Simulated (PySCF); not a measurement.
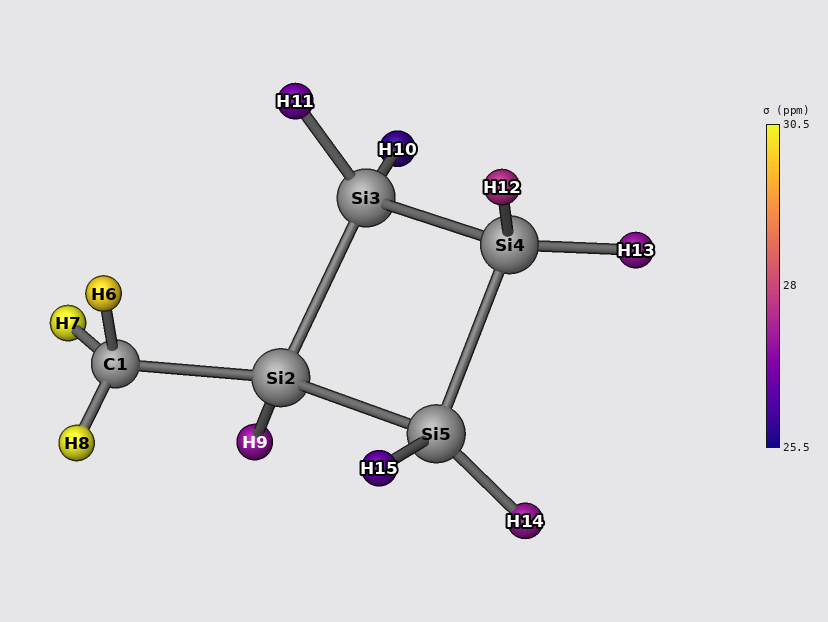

Atoms are coloured by their isotropic NMR shieldings (H only, the others grey). Geometry: a distorted geometry made from a computed GFN2-xTB structure, not a minimum. Properties computed with GIAO PBE0/pcSseg-1 NMR shielding, non-relativistic, gas phase (PySCF 2.14.0).

List the isotropic NMR shieldings of the H atoms.

| atom | σ (ppm) |
| --- | --- |
| H6 | 30.09 |
| H7 | 30.42 |
| H8 | 30.40 |
| H9 | 27.11 |
| H10 | 25.93 |
| H11 | 26.69 |
| H12 | 27.59 |
| H13 | 27.11 |
| H14 | 27.22 |
| H15 | 26.44 |

Time and hardware: the PBE0/pcSseg-1 NMR shielding run behind this (15 atoms in its input) took 29 s of wall time on one thread (processor not recorded).
